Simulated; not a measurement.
# Cs2TcCl6 (started from the K2PtCl6 type) (Fm-3m): how robust is the cRPA U?

Wanted: the sensitivity and cost of U and J for Cs2TcCl6 (started from the K2PtCl6 type) (Fm-3m).

Main program and level: unnamed code; constrained RPA on LDA, plane waves, PAW.

The structure was built from a prototype and need not be the compound's stable phase.

## 1. The starting structure

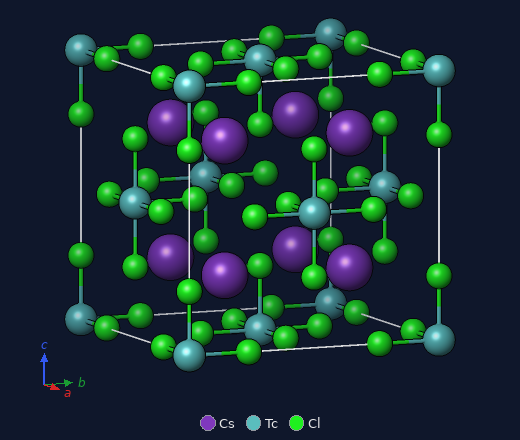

The starting structure, seen slightly off an axis (caesium purple, technetium teal, chlorine green). This picture shows the conventional cell, with its axes. Some periodic images of atoms are drawn too.

The structure was relaxed with LDA. The structure type comes from a generator and need not be one that this composition takes. The structure was generated from a model, not taken from a measurement. The runs that relaxed it are not among those shown. The program's search for lower electronic states was switched off, so nothing shows that the state found is the lowest. Spin-orbit coupling is left out unless a step names it. The default PAW set here is soft_2. Its files were made with PBE.

## 2. Base: Tc t2g, bands v2 to c1, 2×2×2 mesh, medium accuracy

Constrained RPA screens the interaction with every transition except those inside the target bands, which a later many-body model would treat itself.

File input.yaml:

```yaml
crystal:
  lattice:
    - [0.0, 4.8789073, 4.8789073]
    - [4.8789073, 0.0, 4.8789073]
    - [4.8789073, 4.8789073, 0.0]
  atoms:
    - { symbol: Cs, position: [0.25, 0.25, 0.25] }
    - { symbol: Cs, position: [0.75, 0.75, 0.75] }
    - { symbol: Tc, position: [0.0, 0.0, 0.0] }
    - { symbol: Cl, position: [0.2379682099, 0.2379682099, 0.7620317901] }
    - { symbol: Cl, position: [0.7620317901, 0.7620317901, 0.2379682099] }
    - { symbol: Cl, position: [0.2379682099, 0.7620317901, 0.2379682099] }
    - { symbol: Cl, position: [0.7620317901, 0.2379682099, 0.7620317901] }
    - { symbol: Cl, position: [0.7620317901, 0.2379682099, 0.2379682099] }
    - { symbol: Cl, position: [0.2379682099, 0.7620317901, 0.7620317901] }
kpoints:
  mp_grid: { grid: [4, 4, 4] }
hamiltonian:
  xc: lda
scf:
  occupations: { method: gaussian, width: 0.08 }
  n_extra_bands: 19
  max_iter: 150
  lower_state_search: "off"
output:
  crpa:
    kmesh: [2, 2, 2]
    target_bands: [v2, c1]
    projections: [{ species: Tc, l: d, shell: 4, orbitals: [dxz, dyz, dxy] }]
  local_orbitals:
    kmesh: [4, 4, 4]
    orbitals: [{ species: Tc, l: d, shell: 4, orbitals: [dxz, dyz, dxy] }]
    window: { bands: [v2, c1] }
    seedname: lo
```

Run with:

```console
$ dft run input.yaml --threads 4 --pin off --max-ram 14745MiB --backend cpu --events-out ev --progress --plain --runs-dir out
```

Numbers of over 12 decimals in the logs are rounded to 6 here.

Log:

```text
scf.n_extra_bands = 19 over 38 filled bands (N_el = 75.0): the run solves 57 bands
Engine: dft, aarch64-unknown-linux-gnu
Pseudopotentials: kind: paw
Pseudopotential: Cs, paw, valence charge 9, recommended cutoff 420 eV (normal), Cs.paw
Pseudopotential: Tc, paw, valence charge 15, recommended cutoff 500 eV (normal), Tc.paw
Pseudopotential: Cl, paw, valence charge 7, recommended cutoff 420 eV (normal), Cl.paw
Functional definition: SPW92
  exchange = slater_x
  correlation = pw_c
Crystal: 9 atoms, lattice volume = 232.272 Å³
Basis set: ecut = 500 eV, 5961 PW (Γ)
Bands: 57, of which v1, the nominal top of the filled ones, is band 38 counted from 1 (37 counted from 0)
Symmetry: 48 space group operations
Space group: Fm-3m (ITA 225), of the structure as read, at distance tolerance 6.1e-5 Å
k-points: 8 of 64
Non-local potential: Cs, projectors of the file, l = 0: 3, l = 1: 2, l = 2: 2, l = 3: 2
Non-local potential: Tc, projectors of the file, l = 0: 3, l = 1: 3, l = 2: 2, l = 3: 2
Non-local potential: Cl, projectors of the file, l = 0: 2, l = 1: 2, l = 2: 2
PAW form: soft (Blöchl's): semilocal exchange-correlation on the pseudo side does not see the compensation charge
PAW frozen core: Cs, regenerated for the run's functional, and the local potential with it (the file was generated under x = pbe(κ = 0.804, μ = 0.219515), c = pbe(β = 0.066725))
PAW frozen core: Tc, regenerated for the run's functional, and the local potential with it (the file was generated under x = pbe(κ = 0.804, μ = 0.219515), c = pbe(β = 0.066725))
PAW frozen core: Cl, regenerated for the run's functional, and the local potential with it (the file was generated under x = pbe(κ = 0.804, μ = 0.219515), c = pbe(β = 0.066725))
PAW one-centre angular grid: Cs, 194 points (default); XC on 64 Gauss nodes
PAW one-centre angular grid: Tc, 590 points (default); XC on 64 Gauss nodes
PAW one-centre angular grid: Cl, 110 points (default); XC on 64 Gauss nodes
Initial density: superposition of atomic densities (chi_scale 0.1, normalization cell, long waves kept (reshape's long-wave potential 0.00 eV rms))
Initial wavefunctions: pseudopotential atomic-orbital guess
Functional: x = slater, c = lda
SCF iter   1: F=—  HF=-22572.869466 eV  |F-HF|=—  |Δ(HF+E_count)|=         —  Δρ=6.97e-2  dr2=2.75e1  ethr=3.10e-3  ⟨swp⟩=6.8  Hψ=2049  notcnv=0  defer=38
preconditioner: auto → Kerker (q_TF=auto, 2.260 Å⁻¹)  [metal: Δε(μ)=0.020 eV  Ē_g=11.991 eV  σ=0.080 eV  W_gap=0.14  n_scr=58 (ndim 8)  ℏωp=19.3 eV  f_vac=0.003  D(μ)=12.98/eV (n_scr^D=136)]
SCF iter   2: F=—  HF=-22569.658410 eV  |F-HF|=—  |Δ(HF+E_count)|=    3.21e0  Δρ=3.73e-2  dr2=9.02e0  ethr=3.10e-3  ⟨swp⟩=2.6  Hψ=699  notcnv=0  defer=101
[...]
SCF iter   7: F=—  HF=-22567.423156 eV  |F-HF|=—  |Δ(HF+E_count)|=   9.67e-6  Δρ=1.59e-4  dr2=1.91e-4  ethr=1.40e-6  ⟨swp⟩=2.4  Hψ=648  notcnv=0  defer=101
SCF iter   8: F=—  HF=-22567.423160 eV  |F-HF|=—  |Δ(HF+E_count)|=   3.18e-6  Δρ=5.19e-5  dr2=1.17e-5  ethr=2.54e-7  ⟨swp⟩=2.1  Hψ=556  notcnv=0  defer=101
SCF iter   9: F=-22567.423158 eV  HF=-22567.423158 eV  |F-HF|=3.78e-8  |Δ(HF+E_count)|=   1.30e-6  Δρ=5.37e-6  dr2=8.95e-8  ethr=1.33e-10  ⟨swp⟩=15.9  Hψ=2914  notcnv=0
SCF 1 converged in 9 iterations: F = -22567.423158 eV  dr2 = 8.95e-8
[...]
NSCF: frozen V_eff on 11 k-points
NSCF: frozen V_eff on 3 k-points
[...]
cRPA screening: q 1/8
cRPA screening: q 2/8
cRPA screening: q 6/8 (q-point 4)
SCF converged after 9 iterations
Free energy (F): -22567.423158 eV
Harris-Foulkes:  -22567.423158 eV  (|F-HF|=3.78e-8)
Internal energy: -22567.373894 eV  (E = F + TS)
E sigma→0 (E₀):  -22567.398526 eV
Entropy (-TS):   -0.049264 eV (-5.474 meV/atom)
Fermi energy:    5.500268 eV
--- Per-component energies (eV) ---
  E_band       = -423.462031
  E_kinetic    = 1876.227063
  E_local      = -4539.217795  (includes V_loc(G=0)·N_el)
  E_nonlocal   = 540.663089
  E_hartree    = 1567.309215
  E_xc         = -1218.813212
  E_vxc        = -1275.984349  (∫ρ·V_xc dr)
  E_paw        = -16720.801768  (= ΣΔE_a)
  E_vpaw       = -159.766013  (= ΣTr[D̂ρ^β])
  E_aug_tail   = 0.000250  (compensation charges beyond the density's cutoff)
  E_ewald      = -4074.936518
  E_core_change = 2.195784  (= ΣΔE_core)
  E_smearing   = -0.049264  (= −TS)
  E_closure    = -0.000000  (closes the sum)
  Σ components = -22567.423158   (vs F -22567.423158, Δ=0.00e0)
--- Band table (eV; the first three rows and the last of 8) ---
  k-point 0: bands = [... 34 lower, 3.8858, 3.8858, 5.3585, 5.3585, 5.3585, 8.5820, 8.5820, 9.9146, ... 15 higher]
  k-point 1: bands = [... 34 lower, 3.7060, 3.7571, 5.3695, 5.4531, 5.4531, 8.3959, 8.3959, 10.4579, ... 15 higher]
  k-point 2: bands = [... 34 lower, 3.5827, 3.5827, 5.3717, 5.5212, 5.5212, 8.2499, 8.2499, 11.4951, ... 15 higher]
  k-point 7: bands = [... 34 lower, 3.5613, 3.5613, 5.4507, 5.4507, 5.7250, 7.7806, 8.3378, 12.0186, ... 15 higher]
--- cRPA (band scheme, projected local orbitals): target bands 37..39 (1-based), 3 Wannier function(s), 2×2×2 mesh, 78 bands' worth read of 83 solved, ecut_chi 136.0 eV, v(q+G=0) probe_charge, pair densities all_electron ---
  bands read: the sum over 78 bands ends inside a degenerate multiplet in 4 slots, whose members it reads at an even weight; the widest, k=0: bands 78 to 80 (counted from 1) at 1/3 each
  χ-basis size per q: N_G = 832..869
  window electrons = 3.0000, filled by tetrahedron_uncorrected; constrained ε̄⁻¹(q = 0, 0) head = 0.264596; min gauge Gram eig = 0.6522
  Kanamori averages over each shell's own Wannier functions (sites counted from 0, functions from 1):
    Site 2, 4D, 3 of 5 d orbitals (Wannier functions 1, 2, 3; wannier90's mr 2, 3, 5):
      screened: U = 3.0066 eV, U' = 2.4481 eV, J = 0.2355 eV
      screened, to within: U = 9.0e-3 eV, U' = 9.0e-3 eV, J = 8.8e-4 eV
      bare: V = 10.6543 eV, V' = 9.8214 eV, J = 0.3419 eV
  Hermiticity witness max|P − P†| over intra, direct and exchange elements: 7.11e-15 eV (screened), 5.84e-27 eV (bare)
  Reality witness max|Im| over intra, direct and exchange elements: 1.61e-19 eV (screened), 1.05e-18 eV (bare)
```

It took 25 s on 4 threads of Arm Neoverse V2, shared host; peak memory 1.2 GiB; 91 s of CPU time.

This step gave:

- U: 3.007 eV
- U prime (inter-orbital): 2.448 eV
- J: 0.2355 eV
- bare V: 10.65 eV
- bare J: 0.3419 eV
- stated bound on U: 0.008979 eV
- U over bare V: 0.2822
- electrons in the window: 3.000
- head of the constrained inverse dielectric matrix: 0.2646
- least eigenvalue of the projection's overlap: 0.6522
- target functions: 3
- bands in the sums: 78
- r.m.s. miss of the model bands: 0.001075 eV
- width of the target bands: 0.6003 eV
- weight of the projected orbitals in the window: 0.6687

On the Tc t2g shell, screening brings the on-site interaction from 10.7 eV down to U = 3.01 eV.

## 3. Changed: 4×4×4 mesh

input.yaml: that of step 2 with these lines changed.

```diff
@@ -26,9 +26,4 @@
   crpa:
-    kmesh: [2, 2, 2]
+    kmesh: [4, 4, 4]
     target_bands: [v2, c1]
     projections: [{ species: Tc, l: d, shell: 4, orbitals: [dxz, dyz, dxy] }]
-  local_orbitals:
-    kmesh: [4, 4, 4]
-    orbitals: [{ species: Tc, l: d, shell: 4, orbitals: [dxz, dyz, dxy] }]
-    window: { bands: [v2, c1] }
-    seedname: lo
```

Log:

```text
[...]
Crystal: 9 atoms, lattice volume = 232.272 Å³
Basis set: ecut = 500 eV, 5961 PW (Γ)
Bands: 57, of which v1, the nominal top of the filled ones, is band 38 counted from 1 (37 counted from 0)
Symmetry: 48 space group operations
[...]
k-points: 8 of 64
[...]
SCF iter   1: F=—  HF=-22572.869466 eV  |F-HF|=—  |Δ(HF+E_count)|=         —  Δρ=6.97e-2  dr2=2.75e1  ethr=3.10e-3  ⟨swp⟩=6.8  Hψ=2049  notcnv=0  defer=38
[...]
SCF iter   9: F=-22567.423158 eV  HF=-22567.423158 eV  |F-HF|=3.78e-8  |Δ(HF+E_count)|=   1.30e-6  Δρ=5.37e-6  dr2=8.95e-8  ethr=1.33e-10  ⟨swp⟩=15.9  Hψ=2914  notcnv=0
SCF 1 converged in 9 iterations: F = -22567.423158 eV  dr2 = 8.95e-8
[...]
NSCF: frozen V_eff on 8 k-points
[...]
cRPA screening: q 1/64
cRPA screening: q 2/64
cRPA screening: q 10/64 (q-point 3)
cRPA screening: q 14/64 (q-point 6)
cRPA screening: q 20/64 (q-point 7)
cRPA screening: q 44/64 (q-point 8)
cRPA screening: q 56/64 (q-point 11)
cRPA screening: q 59/64 (q-point 28)
SCF converged after 9 iterations
Free energy (F): -22567.423158 eV
[...]
Internal energy: -22567.373894 eV  (E = F + TS)
E sigma→0 (E₀):  -22567.398526 eV
Entropy (-TS):   -0.049264 eV (-5.474 meV/atom)
Fermi energy:    5.500268 eV
[...]
--- Band table (eV; the first three rows and the last of 8) ---
  k-point 0: bands = [... 34 lower, 3.8858, 3.8858, 5.3585, 5.3585, 5.3585, 8.5820, 8.5820, 9.9146, ... 15 higher]
  k-point 1: bands = [... 34 lower, 3.7060, 3.7571, 5.3695, 5.4531, 5.4531, 8.3959, 8.3959, 10.4579, ... 15 higher]
  k-point 2: bands = [... 34 lower, 3.5827, 3.5827, 5.3717, 5.5212, 5.5212, 8.2499, 8.2499, 11.4951, ... 15 higher]
  k-point 7: bands = [... 34 lower, 3.5613, 3.5613, 5.4507, 5.4507, 5.7250, 7.7806, 8.3378, 12.0186, ... 15 higher]
[...]
χ-basis size per q: N_G = 830..869
[...]
Site 2, 4D, 3 of 5 d orbitals (Wannier functions 1, 2, 3; wannier90's mr 2, 3, 5):
      screened: U = 2.9178 eV, U' = 2.3674 eV, J = 0.2321 eV
      screened, to within: U = 9.5e-3 eV, U' = 9.5e-3 eV, J = 9.2e-4 eV
      bare: V = 10.4687 eV, V' = 9.6427 eV, J = 0.3381 eV
[...]
```

Run time: 2.5 min. Hardware: 4 threads; peak memory 1.7 GiB.

Numbers from this step:

| Quantity | Value |
| --- | --- |
| U | 2.918 eV |
| U prime (inter-orbital) | 2.367 eV |
| J | 0.2321 eV |
| bare V | 10.47 eV |
| bare J | 0.3381 eV |
| stated bound on U | 0.009491 eV |
| U over bare V | 0.2787 |
| electrons in the window | 3.000 |
| head of the constrained inverse dielectric matrix | 0.2815 |
| least eigenvalue of the projection's overlap | 0.6489 |
| target functions | 3 |
| bands in the sums | 78 |
| width of the target bands | 0.6003 eV |
| weight of the projected orbitals in the window | 0.6687 |

On the Tc t2g shell, screening brings the on-site interaction from 10.5 eV down to U = 2.92 eV.

## 4. Changed: accuracy low

input.yaml: that of step 3 with these lines changed.

```diff
@@ -26,4 +26,5 @@
   crpa:
-    kmesh: [4, 4, 4]
+    kmesh: [2, 2, 2]
     target_bands: [v2, c1]
     projections: [{ species: Tc, l: d, shell: 4, orbitals: [dxz, dyz, dxy] }]
+    accuracy: low
```

Log:

```text
[...]
Crystal: 9 atoms, lattice volume = 232.272 Å³
Basis set: ecut = 500 eV, 5961 PW (Γ)
Bands: 57, of which v1, the nominal top of the filled ones, is band 38 counted from 1 (37 counted from 0)
Symmetry: 48 space group operations
[...]
k-points: 8 of 64
[...]
k-point 7: bands = [... 34 lower, 3.5613, 3.5613, 5.4507, 5.4507, 5.7250, 7.7806, 8.3378, 12.0186, ... 15 higher]
[...]
χ-basis size per q: N_G = 832..869
[...]
Site 2, 4D, 3 of 5 d orbitals (Wannier functions 1, 2, 3; wannier90's mr 2, 3, 5):
      screened: U = 2.9873 eV, U' = 2.4344 eV, J = 0.2333 eV
      screened, to within: U = 8.4e-2 eV, U' = 8.4e-2 eV, J = 7.4e-3 eV
      bare: V = 10.6543 eV, V' = 9.8214 eV, J = 0.3419 eV
[...]
[key lines of the parts left out:]
SCF converged after 9 iterations
Free energy (F): -22567.423158 eV
Fermi energy:    5.500268 eV
```

It took 13 s on 4 threads; peak memory 1.1 GiB.

This step gave:

* U: 2.987 eV
* U prime (inter-orbital): 2.434 eV
* J: 0.2333 eV
* bare V: 10.65 eV
* bare J: 0.3419 eV
* stated bound on U: 0.08337 eV
* U over bare V: 0.2804
* electrons in the window: 3.000
* head of the constrained inverse dielectric matrix: 0.2631
* least eigenvalue of the projection's overlap: 0.6522
* target functions: 3
* bands in the sums: 78
* width of the target bands: 0.6003 eV
* weight of the projected orbitals in the window: 0.6687

On the Tc t2g shell, screening brings the on-site interaction from 10.7 eV down to U = 2.99 eV.

## 5. Changed: sums over states on smooth products

input.yaml: that of step 4 with these lines changed.

```diff
@@ -29,2 +29,5 @@
     projections: [{ species: Tc, l: d, shell: 4, orbitals: [dxz, dyz, dxy] }]
-    accuracy: low
+    accuracy: sum_over_states
+    pair_densities: pseudo
+    n_empty_bands: 76
+    ecut_chi: 136
```

Log:

```text
[...]
Crystal: 9 atoms, lattice volume = 232.272 Å³
Basis set: ecut = 500 eV, 5961 PW (Γ)
Bands: 57, of which v1, the nominal top of the filled ones, is band 38 counted from 1 (37 counted from 0)
Symmetry: 48 space group operations
[...]
k-points: 8 of 64
[...]
χ-basis size per q: N_G = 832..869
[...]
U and J over all bands: no bound (output.crpa.accuracy: sum_over_states); those below are of the sums over the bands read on the sphere of ecut_chi alone
[...]
Site 2, 4D, 3 of 5 d orbitals (Wannier functions 1, 2, 3; wannier90's mr 2, 3, 5):
      screened: U = 3.1731 eV, U' = 2.4913 eV, J = 0.2826 eV
      bare: V = 10.6543 eV, V' = 9.8214 eV, J = 0.3419 eV
[...]
[key lines of the parts left out:]
SCF converged after 9 iterations
Free energy (F): -22567.423158 eV
Fermi energy:    5.500268 eV
```

Run time: 6.8 s. Hardware: 4 threads; peak memory 0.79 GiB.

This variant gives U = 3.17 eV against 3.01 eV. It is a finite sum over empty states with no bound on its error and stays out of the table below.

[end of part 1 of 2]

[Paths, hosts, dates, memory and timing lines, banners, echoed tables and standing remarks are left out of the program output.]

[Logs are printed without paths, hosts, clocks, repeated set-up lines and the standing remarks that a program may print on its own settings, such as how far it seeks lower states.]

[Runs of the session that timed out or met a known fault of the program may be left out.]

[Hosts, paths, dates, database ids (printed as entryN), source tags and the programs' standing remarks are cut or masked in the printed files.]
